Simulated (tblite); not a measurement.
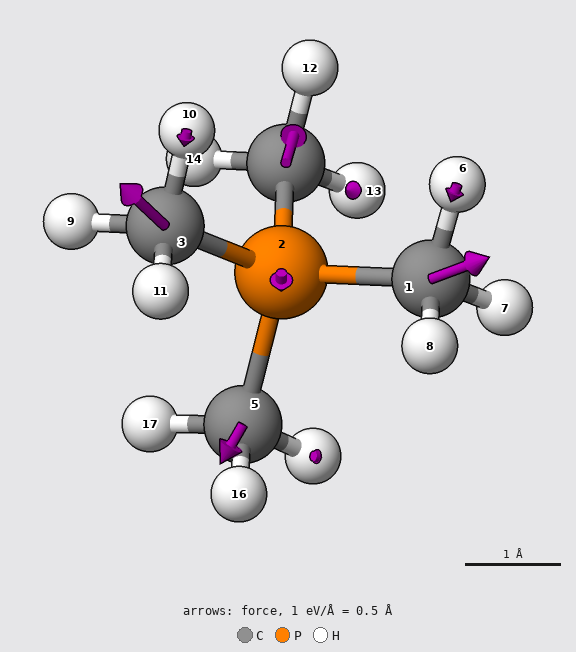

Starting geometry of C4H12P (charge +1) with the computed forces as purple arrows. Style: ball-and-stick. Shown from a free direction.

Method: tblite, GFN2-xTB geometry optimisation, gas phase. 

Is this structure relaxed? If not, where do the atoms go?

Answer. It isn't relaxed: the largest force vector, on a C atom, is 1.78 eV/Å. The final displacements follow the starting forces only in part (cosine between the two patterns 0.67). The largest move after the best rigid fit is that of a C atom, 0.055 Å. Largest moves by element: C 0.055 Å, H 0.030 Å, P 0.012 Å. Among the contacts that change: C–P 1.750 → 1.808 Å, C–P 1.772 → 1.808 Å, C–H 1.106 → 1.089 Å, C–H 1.082 → 1.089 Å. After 12 geometry steps the energy has fallen by 13.3 kJ/mol. Cost: 0.05 s on 1 thread of Arm Neoverse V2, on a shared host.
